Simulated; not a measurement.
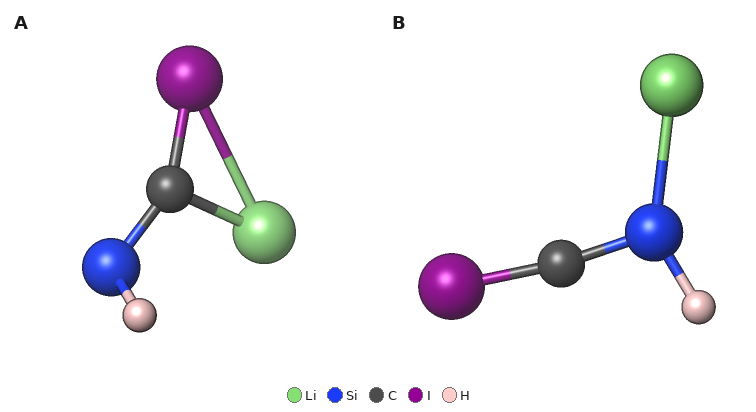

2 stationary structures of one formula. The species has charge +1 and is a spin singlet. Geometries: PBE-D4/def2-SVP. Electronic energies: PBE-D4/def2-SVP, without zero-point energy. No frequency run is at hand to confirm each as a minimum.

> Rank them by energy, lowest first.

A is lowest (C1); B lies 37.1 kJ/mol above it (Cs).

Of two timed runs behind this (inputs of 5 atoms), the shorter needed 16 s of wall time and the longer 76 s, on 2 threads of Arm Neoverse V1. The hosts were shared, and the program was a development build.
